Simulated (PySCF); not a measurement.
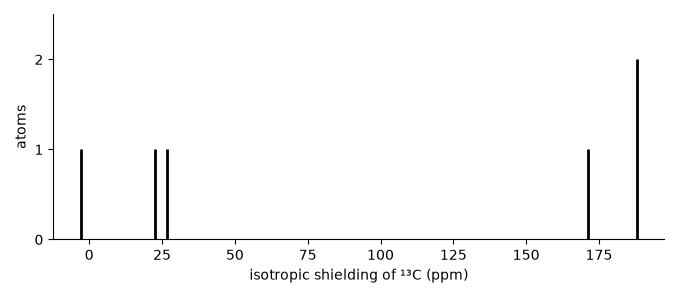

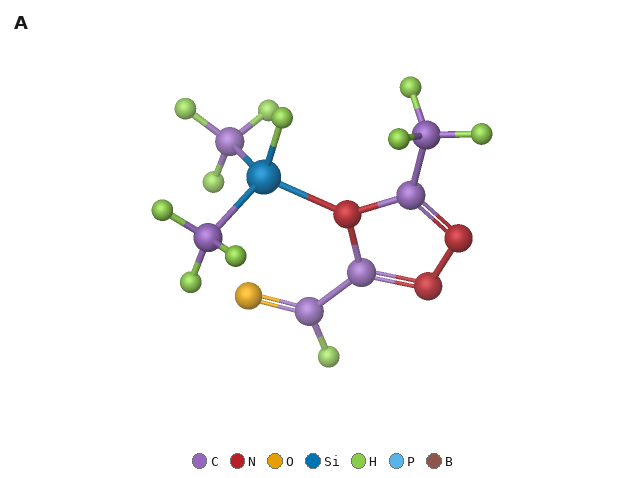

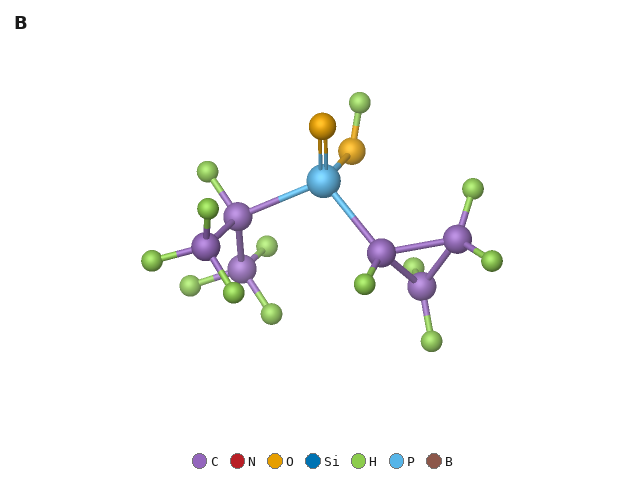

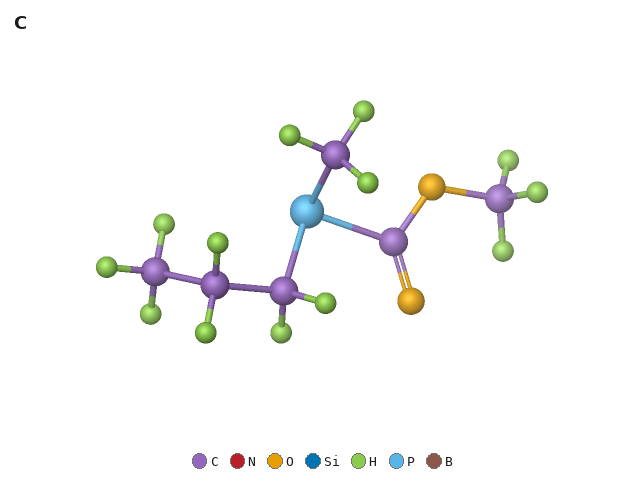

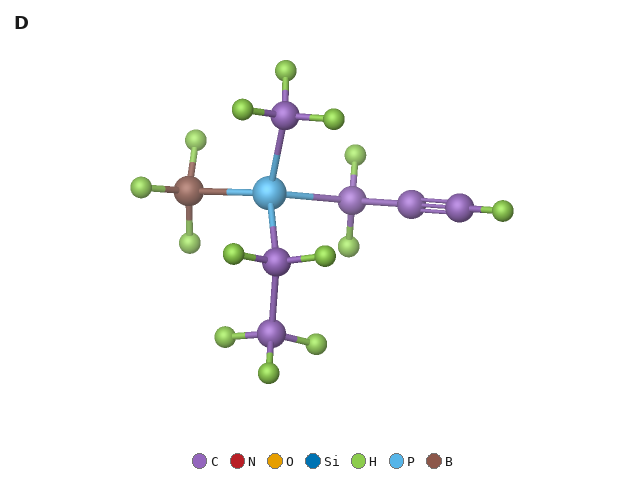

The sticks are computed shieldings of one of the molecules, for one fixed geometry (GFN2-xTB) with near-equal lines merged to their mean. Low shielding means a high chemical shift. Method: GIAO PBE0/pcSseg-1 NMR shielding, non-relativistic, gas phase (PySCF 2.14.0).

Which molecule gives this pattern?

A, `Cc1nnc(C=O)n1[SiH](C)C`. Its 6 C atoms give lines at −2.8, 22.7, 26.6, 171.4, 187.9 (2 atoms) ppm.

The geometry is semi-empirical. Around B, P, Si such bond lengths and angles can be off by a tenth of an ångström or more and by several degrees, and values that hang on the shape move with them.

Run times: 4 timed runs behind this (PBE0/pcSseg-1 NMR shielding; inputs of 22 atoms) needed 1.8 to 3.1 min of wall time each, on one thread (processor not recorded).
